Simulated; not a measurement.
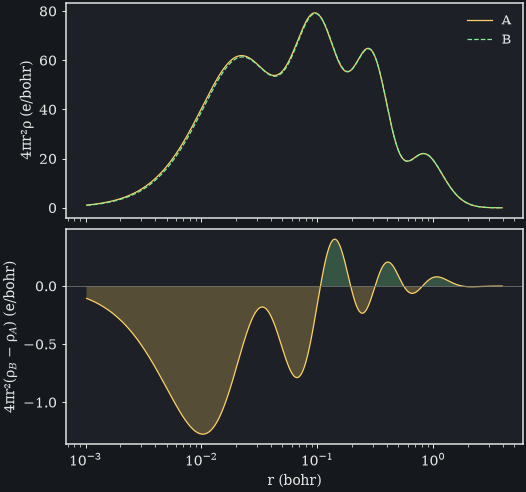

The In³⁺ ion in [Kr] 4d10 was computed with two values of the speed of light (atomic units): c = 1370.36; c = 274.072. Method: Dirac Kohn-Sham, LDA (Slater exchange, Perdew-Wang correlation), spin-unpolarised, spherical densities, point nucleus; computed with the in-house radial solver.

The plot shows both radial densities and the radial density of run B less that of run A; on the logarithmic r axis, areas aren't charges.

### Assign A and B and describe the change of the density.

A is c = 274.072; B is c = 1370.36. B holds 0.092 electrons more than A where the difference is positive (most at r = 0.14 bohr) and 0.092 electrons fewer where it is negative (most at r = 0.010 bohr), with no net change.

Run times: of two timed runs behind this, the shorter took 0.12 s of wall time and the longer 0.13 s, on one thread (processor not recorded).
